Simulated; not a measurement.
# Eu (fcc type): the cost of one run

Computed with an electronic-structure code (DFT, PBE, PAW with the program's default frozen-core files, scalar-relativistic, unless a step's input says otherwise).

### 1 Starting point

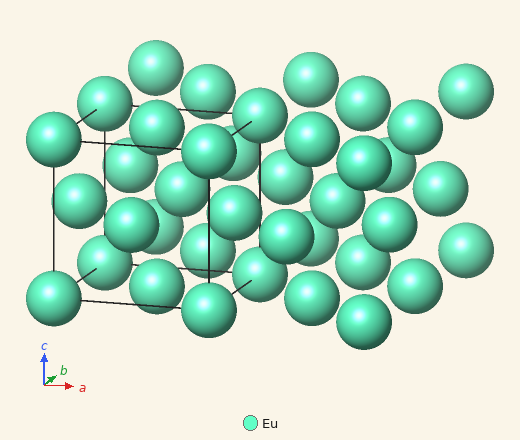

Start, viewed slightly off an axis; europium green. 2×2×1 cells are drawn. Atoms on the faces are drawn again on the opposite ones. The cell drawn here is the conventional one.

Coordinates:

```
Eu
1.0
     0.00000    2.76421    2.76421
     2.76421    0.00000    2.76421
     2.76421    2.76421    0.00000
Eu
1
Direct
  0.00000 0.00000 0.00000
```

### 2 Cell relaxed at zero pressure, PAW

input.yaml

```yaml
crystal:
  lattice:
    - [0.0, 2.7642129177, 2.7642129177]
    - [2.7642129177, 0.0, 2.7642129177]
    - [2.7642129177, 2.7642129177, 0.0]
  atoms:
    - { symbol: Eu, position: [0.0, 0.0, 0.0], spin: 7.0 }
magnetization:
  spin_polarized: true
kpoints:
  mp_grid: { grid: [12, 12, 12] }
scf:
  occupations: { method: fermi_dirac, width: 0.1 }
hamiltonian:
  xc: pbe
  pseudopotentials: { kind: paw }
output:
  forces: true
  stress: true
relax:
  f_tol: 0.005
  max_steps: 40
  cell: {}
```

Started as:

```bash
$ dft run input.yaml --threads 2 --pin off --max-ram 7168MiB --backend cpu --events-out ev --progress --plain --runs-dir out
```

Q: Estimate wall time and peak memory on 2 threads of Intel Xeon 6975P-C (Granite Rapids), shared host.

About 5.9 s, with a peak of 0.43 GiB.
